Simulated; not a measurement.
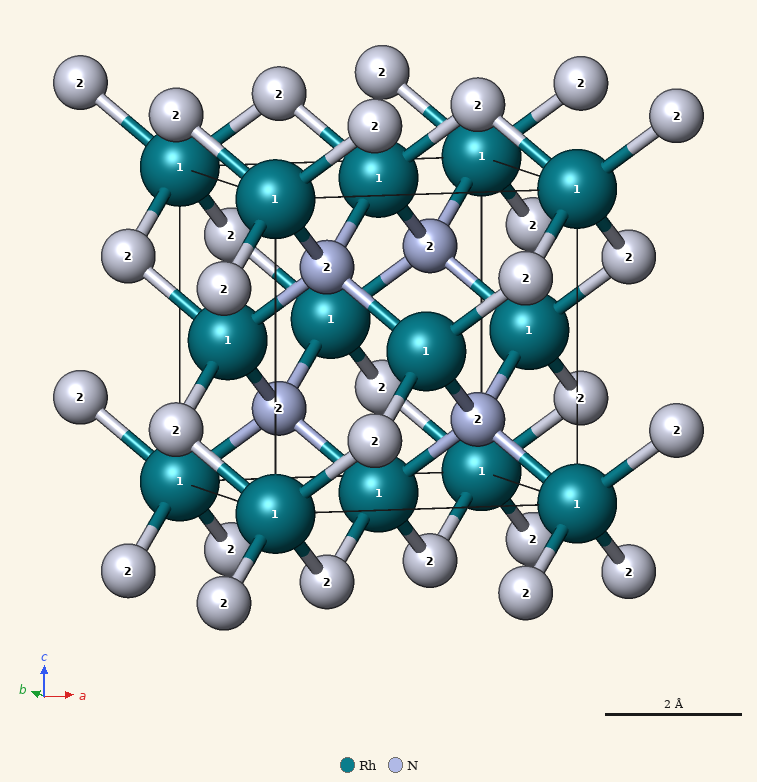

*The structure (ball-and-stick view of the cell 4 times as large as that of the calculation, set on its symmetry axes, seen slightly off an axis; neighbours outside the cell are drawn fainter; atoms are numbered from 1 in the order of the input). An atom can appear more than once, as a periodic image.*

Near neighbours in the periodic cell (some may lie outside the picture): Rh has 4 N at 2.02 Å; N has 4 Rh at 2.02 Å.

Single-point calculation of RhN

System: RhN (2 atoms in the cell).
Method: DFT PBE, scalar-relativistic, plane waves, PAW, no spin polarisation.

The structure was built on a prototype by a generator; it need not be a known phase. It belongs to a series of runs on one base structure; here: volume 12.677 Å³/atom. Figures and captions count atoms from 1; the log counts them from 0 in places.

**Input file**
```yaml
crystal:
  lattice:
    - [0.0, 2.3317111012, 2.3317111012]
    - [2.3317111012, 0.0, 2.3317111012]
    - [2.3317111012, 2.3317111012, 0.0]
  atoms:
    - { symbol: Rh, position: [0.0, 0.0, 0.0] }
    - { symbol: "N", position: [0.25, 0.25, 0.25] }
basis:
  ecutwfc: 420
  ecutrho_ratio: 4
kpoints:
  mp_grid: { grid: [12, 12, 12] }
hamiltonian:
  xc: pbe
scf:
  occupations: { method: gaussian, width: 0.05 }
output:
  forces: true
  stress: true
  eigenvalues: true
```

Machine: 4 threads of Arm Neoverse V1, 24 GiB of memory available, shared host.

Launched with:
```bash
dft run input.yaml --threads 4 --pin off --max-ram 9216MiB --backend cpu --events-out ev --progress --plain --runs-dir out
```

**Log**
```
Engine: dft, aarch64-unknown-linux-gnu
Pseudopotentials: kind: paw
Pseudopotential: Rh, paw, valence charge 17, recommended cutoff 420 eV (normal), Rh.paw
Pseudopotential: N, paw, valence charge 5, recommended cutoff 420 eV (normal), N.paw
Functional definition: PBE
  parameter kappa = 0.804
  parameter beta = 0.06672455060314922
  exchange = pbe_x(kappa = kappa, mu = beta*pi^2/3)
  correlation = pbe_c(beta = beta)
Crystal: 2 atoms, lattice volume = 25.354 Å³
Basis set: ecut = 420 eV, 531 PW (Γ), exchange–correlation on 48×48×48 points (8 copies of the dense FFT grid, shifted against one another)
Bands: 15, of which v1, the nominal top of the filled ones, is band 11 counted from 1 (10 counted from 0)
Symmetry: 24 space group operations
Space group: F-43m (ITA 216), of the structure as read, at distance tolerance 2.9e-5 Å
k-points: 72 of 1728 (time reversal used)
Non-local potential: Rh, projectors of the file, l = 0: 3, l = 1: 2, l = 2: 2, l = 3: 1
Non-local potential: N, projectors of the file, l = 0: 2, l = 1: 2, l = 2: 1
PAW form: soft (Blöchl's): semilocal exchange-correlation on the pseudo side does not see the compensation charge
PAW one-centre angular grid: Rh, 590 points (default); XC on 64 Gauss nodes
PAW one-centre angular grid: N, 110 points (default); XC on 64 Gauss nodes
Initial density: superposition of atomic densities (neutral atoms: chi_scale 0, normalization atom), corrected by the library's trained network
Initial wavefunctions: pseudopotential atomic-orbital guess
Functional: x = pbe(κ = 0.804, μ = 0.2195149727645171), c = pbe(β = 0.06672455060314922)
SCF iter   1: F=—  HF=-6785.872925 eV  |F-HF|=—  |Δ(HF+E_count)|=         —  Δρ=8.37e-3  dr2=5.09e-3  ethr=1.77e-3  ⟨swp⟩=6.1  Hψ=5426  notcnv=0
preconditioner: auto → LDOS  [metal: Δε(μ)=0.055 eV  Ē_g=10.467 eV  σ=0.050 eV  W_gap=0.46  n_scr=8 (ndim 8)  ℏωp=27.6 eV  f_vac=0.016  D(μ)=1.59/eV (n_scr^D=14)  β→1.0]
SCF iter   2: F=—  HF=-6785.874511 eV  |F-HF|=—  |Δ(HF+E_count)|=   1.59e-3  Δρ=1.02e-3  dr2=1.86e-4  ethr=2.31e-5  ⟨swp⟩=2.1  Hψ=2396  notcnv=0  defer=20
preconditioner: auto → none  [metal: Δε(μ)=0.051 eV  Ē_g=10.462 eV  σ=0.050 eV  W_gap=0.43  n_scr=8 (ndim 8)  ℏωp=27.6 eV  f_vac=0.008  D(μ)=1.61/eV (n_scr^D=14)  β→0.5]
SCF iter   3: F=—  HF=-6785.874712 eV  |F-HF|=—  |Δ(HF+E_count)|=   2.01e-4  Δρ=1.96e-3  dr2=1.11e-3  ethr=8.45e-7  ⟨swp⟩=2.0  Hψ=1840  notcnv=0  defer=20
SCF iter   4: F=—  HF=-6785.874522 eV  |F-HF|=—  |Δ(HF+E_count)|=   1.90e-4  Δρ=1.13e-4  dr2=1.24e-6  ethr=8.45e-7  ⟨swp⟩=2.8  Hψ=1789  notcnv=0  defer=20
SCF iter   5: F=—  HF=-6785.874536 eV  |F-HF|=—  |Δ(HF+E_count)|=   1.48e-5  Δρ=2.99e-5  dr2=1.72e-7  ethr=5.64e-9  ⟨swp⟩=2.0  Hψ=1588  notcnv=0  defer=20
SCF iter   6: F=-6785.874536 eV  HF=-6785.874536 eV  |F-HF|=1.58e-9  |Δ(HF+E_count)|=   1.19e-8  Δρ=3.65e-6  dr2=1.94e-9  ethr=4.55e-10  ⟨swp⟩=5.8  Hψ=4669  notcnv=0
SCF 1 converged in 6 iterations: F = -6785.874536 eV  dr2 = 1.94e-9
  greatest PAW one-centre occupation: 1.000 electrons in one spin orbital (limit 2), on the Rh atom at site 0 (counted from 0), in its partial waves of l = 0
```

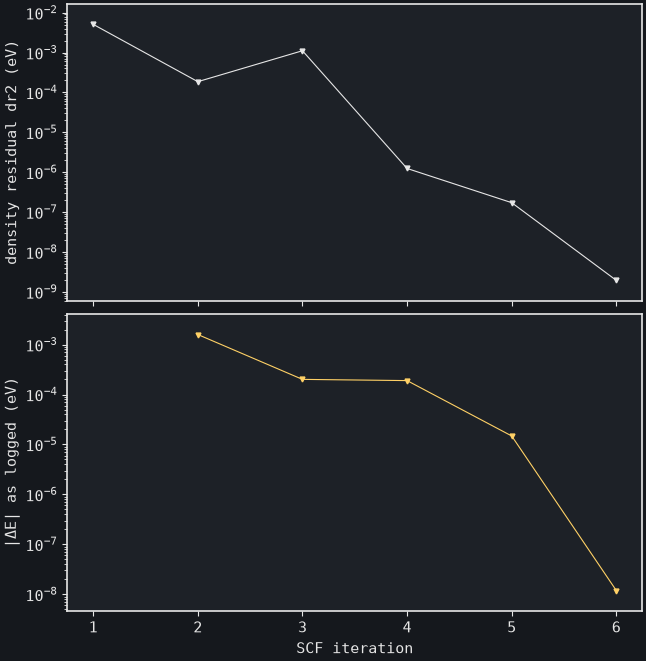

*Convergence of the self-consistent field: density residual dr2 and size of the energy change against the SCF iteration.*

The residual comes down, with one marked jump up, by a factor of about 6, at step 3.

```
SCF converged after 6 iterations
Free energy (F): -6785.874536 eV
Harris-Foulkes:  -6785.874536 eV  (|F-HF|=1.58e-9)
Internal energy: -6785.872518 eV  (E = F + TS)
E sigma→0 (E₀):  -6785.873527 eV
Entropy (-TS):   -0.002019 eV (-1.009 meV/atom)
Fermi energy:    14.596090 eV
--- Per-component energies (eV) ---
  E_band       = -201.102174
  E_kinetic    = 697.677020
  E_local      = -2258.555148  (includes V_loc(G=0)·N_el)
  E_nonlocal   = 401.526607
  E_hartree    = 799.642360
  E_xc         = -279.327256
  E_vxc        = -351.378242  (∫ρ·V_xc dr)
  E_paw        = -3713.699879  (= ΣΔE_a)
  E_vpaw       = -289.659731  (= ΣTr[D̂ρ^β])
  E_aug_tail   = 0.001065  (compensation charges beyond the density's cutoff)
  E_ewald      = -2433.137287
  E_smearing   = -0.002019  (= −TS)
  E_closure    = 0.000000  (closes the sum)
  Σ components = -6785.874536   (vs F -6785.874536, Δ=0.00e0)
--- Forces (eV/Å), atoms counted from 1 ---
  atom   1  Rh    -0.00000000     0.00000000     0.00000000
  atom   2  N      0.00000000     0.00000000     0.00000000
  max |Σ_I F_I| component: 1.30e-16 eV/Å
--- Stress (GPa, compression-positive) ---
       -8.361737      -0.000000       0.000000
       -0.000000      -8.361737      -0.000000
        0.000000      -0.000000      -8.361737
  P = ⅓ Tr σ = -8.3617 GPa (-83.617 kbar)
--- Band table (eV; the first three rows and the last of 72) ---
  k-point 0: bands = ["-64.8159", "-32.6798", "-32.6798", "-32.6798", "-1.7746", "7.8593", "7.8593", "7.8593", "12.0679", "12.0679", "15.8342", "17.6930", "17.6930", "17.6930", "28.5633"]
  k-point 1: bands = ["-64.8154", "-32.6864", "-32.6808", "-32.6808", "-1.7155", "7.8108", "7.9075", "7.9075", "12.0430", "12.0430", "16.0644", "17.5165", "17.6435", "17.6435", "27.6894"]
  k-point 2: bands = ["-64.8141", "-32.7046", "-32.6835", "-32.6835", "-1.5555", "7.7299", "8.0344", "8.0344", "12.0016", "12.0016", "16.2353", "17.4676", "17.4751", "17.4751", "26.0532"]
  k-point 71: bands = ["-64.8060", "-32.7556", "-32.7385", "-32.7174", "-0.6911", "7.9574", "9.2088", "9.7468", "11.7124", "11.9689", "13.1661", "14.0352", "15.6357", "23.3932", "25.3951"]
```

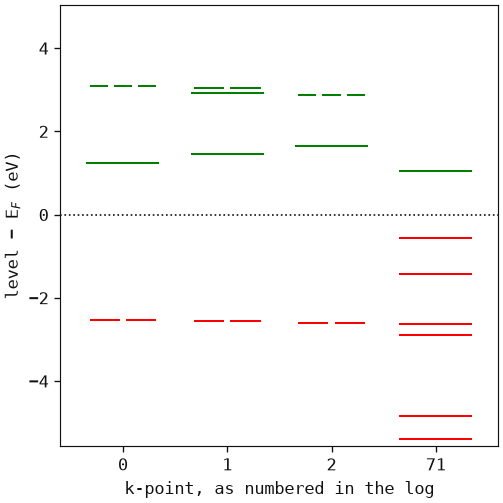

*Kohn–Sham levels near the Fermi level (dotted) at the few k-points that the log prints; levels within 0.02 eV of each other stand side by side.*

The system is metallic on the full mesh.

**Summary**

- outcome: converged
- space group (tolerance 0.01 Å): F-43m (216)
- electrons treated: 22
- free energy: −6785.8745 eV
- Fermi energy: 14.596 eV
- gap on the k-point mesh: none (metallic)
- pressure: −8.36 GPa
- largest force (length of the vector): under 0.001 eV/Å
- wall time: 1.2 s (CPU time 3.1 s)
- peak memory: 0.31 GiB

**Notes**

The cell is under a tension of 8.4 GPa at this level, so it is not at its equilibrium volume.
